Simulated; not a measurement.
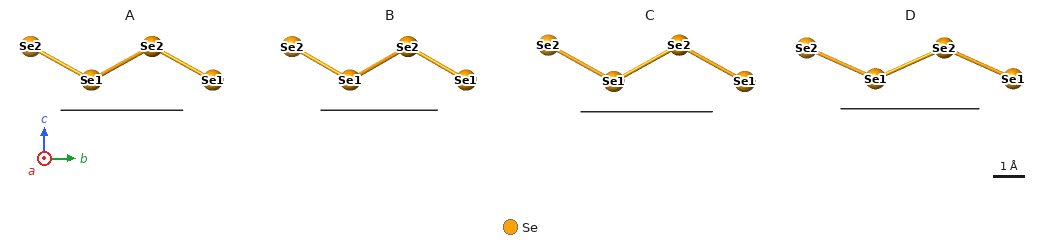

4 geometries from one relaxation of a free-standing layer of Se (a generated structure, set up in P2_1/m) (coarse preliminary run), in shuffled order. Style: ball-and-stick. Shown: the 2 × 1 repeat of the cell, outlined in the plane, without the vacuum, along the a axis.

The calculation used DFT PBE, scalar-relativistic, plane waves, PAW. (plane-wave cutoff 420 eV; k-point mesh 6 × 4 × 1; occupations gaussian; smearing width 0.1 eV; no spin polarisation; cell and atoms relaxed; force threshold 0.04 eV/Å; at most 70 steps)

Question: Put them in the order of the run, from the start to the converged end.

Answer: B, A, C, D. They are steps 0, 1, 3, 10, at +806 meV per atom, +464 meV per atom, +51.6 meV per atom relative to the last. After 8 accepted moves (10 points after the start) the energy has fallen by 806 meV per atom. Largest force component: 0.59 eV/Å at the start, 0.01 eV/Å at the end. The SCF was repeated twice at an unchanged geometry on a basis and grid sized afresh for the cell, which shifted the energy by 2.8 meV per atom at most. The largest moves relative to the cell and the layer's centre, 0.48 Å, are those of Se1 and Se2. Se2 goes within the plane. In the plane the drawn cell goes a 5.290 → 5.777 Å (+9.2 %), b 3.850 → 4.572 Å (+18.8 %). Among the contacts that change: Se1–Se2 2.837 → 3.824 Å, Se2–Se2 2.645 → 2.888 Å, Se1–Se1 2.645 → 2.888 Å, Se1–Se2 (another image) 2.391 → 2.505 Å. Bond angles that change, for instance: Se2–Se1–Se2 107.2° → 131.7°, Se1–Se1–Se2 68.4° → 90.0°, Se1–Se1–Se2 111.6° → 90.0°. The program noted that it reset the height of the cell. The run took 66 s on 1 thread of Intel(R) Xeon(R) Processor @ 2.70GHz, with other jobs on the host, peak memory 0.52 GiB.

Limits of the set-up: the k-point mesh is coarse for a cell with partly filled bands.
